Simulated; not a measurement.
# ClGe$_{2}$H$_{4}$N (SMILES [Cl]/[Ge-]=[NH+]\[GeH3]): what the fields show

Input

```
crystal:
  periodic: [false, false, false]
  atoms:
    - {symbol: Cl, position_ang: [-1.331127, 0.739131, -0.096054]}
    - {symbol: Ge, position_ang: [-1.789971, -0.686364, -1.773285]}
    - {symbol: Ge, position_ang: [1.516224, 0.042029, -1.790964]}
    - {symbol: "N", position_ang: [-0.060866, -0.790022, -2.395608]}
    - {symbol: H, position_ang: [0.076141, -1.402606, -3.210479]}
    - {symbol: H, position_ang: [2.624884, -0.465944, -2.754280]}
    - {symbol: H, position_ang: [1.378949, 1.578721, -1.893505]}
    - {symbol: H, position_ang: [1.824546, -0.394787, -0.340070]}
basis:
  gaussian:
    orbitals: def2-TZVPD
total_charge: 0
hamiltonian:
  xc: pbe0
output: {forces: true, orbitals: {seedname: orbitals}}
```

Launched as:

```sh
dft run input.yaml --threads 2 --pin off --max-ram 4350MiB --events-out events.jsonl --progress --plain --runs-dir runs
```

Geometry: PBE-D3(BJ)/def2-SVP.

Theory: isolated molecule in a Gaussian basis; Kohn-Sham density functional theory, functional PBE0.

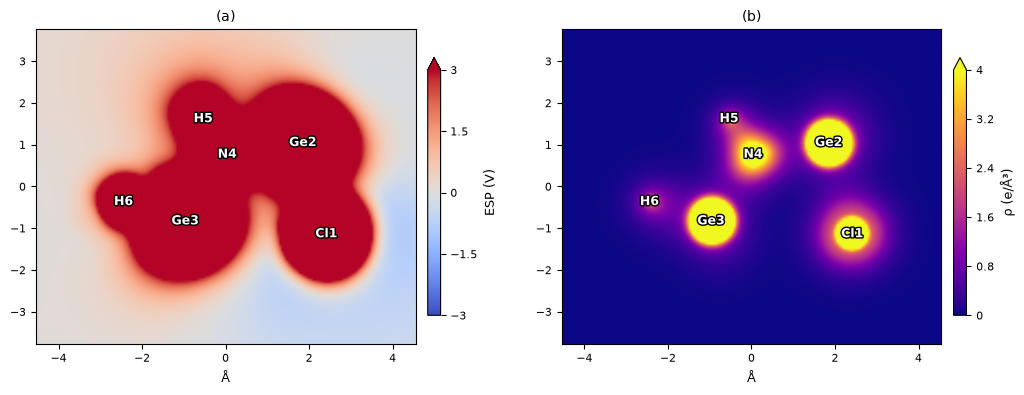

Figure 1. (a) molecular electrostatic potential; (b) electron density on the plane of atoms Ge2, N4 and H5.

### Interpret the plot.

The plane passes through Cl, Ge, N and H nuclei. Ge–N (1.84 Å): ρ at the midpoint is about 0.94 e/Å³. Ge–Cl (2.25 Å): ρ at the midpoint is about 0.65 e/Å³. N–H (1.03 Å): ρ is about 2.7 e/Å³ halfway. Ge–N (1.88 Å): the density is about 0.87 e/Å³ at the midpoint. Ge–H (1.55 Å): ρ at the midpoint is about 1 e/Å³. In this plane, outside the dense part of the molecule, the potential is most negative (−0.8 V) near Cl1.

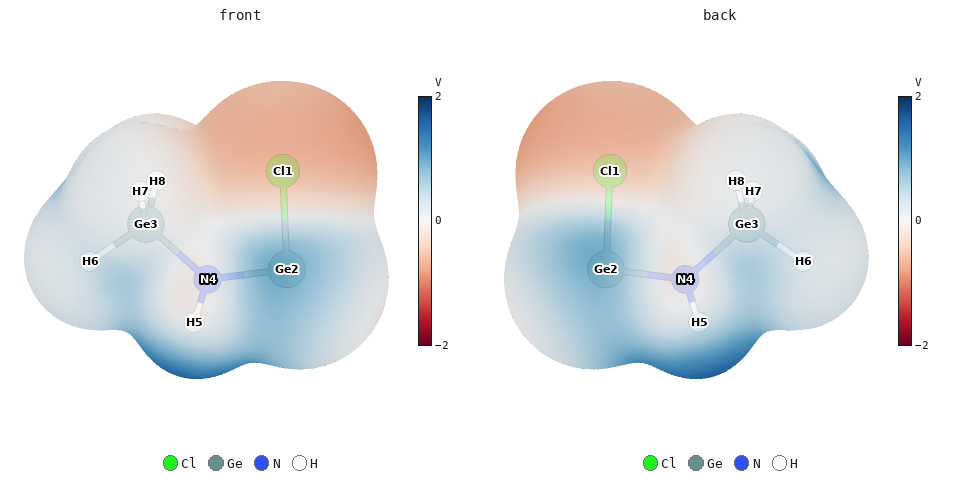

Figure 2. The molecular electrostatic potential painted on the density surface at 0.001 e/bohr³, seen from the front and from behind; red is negative and blue positive.

### Which sites attract a positive test charge, and which a negative one?

A positive charge is drawn to the negative regions and a negative charge to the positive ones. The most negative region (about −0.8 V) lies over Cl1, the most positive (about +1.6 V) over H5.

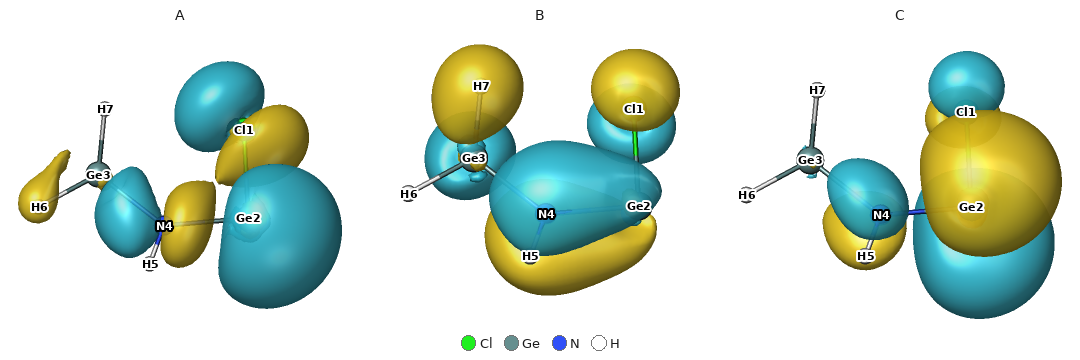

Figure 3. Three frontier orbitals at ±0.08 Å⁻³ᐟ² (yellow and cyan are the two phases), in no order.

### Order the three orbitals by energy and name them.

B is the HOMO−1 (−7.95 eV). By Hirshfeld shares it lies mainly on N4 (about 50 %), Ge2 (about 15 %), Ge3 (about 10 %) and Cl1 (about 10 %). A is the HOMO (−7.56 eV). Its weight (Hirshfeld) is mainly on Ge2 (about 55 %), Cl1 (about 25 %) and N4 (about 15 %). C is the LUMO (−2.05 eV). By Hirshfeld shares it lies mainly on Ge2 (about 75 %), N4 (about 10 %) and Cl1 (about 10 %).

### What is the HOMO–LUMO gap?

5.51 eV between the orbital energies.

Time and hardware: the run behind this (8 atoms in its input) took 14 s on 2 threads of Arm Neoverse V2. The host was shared, and the program was a development build.
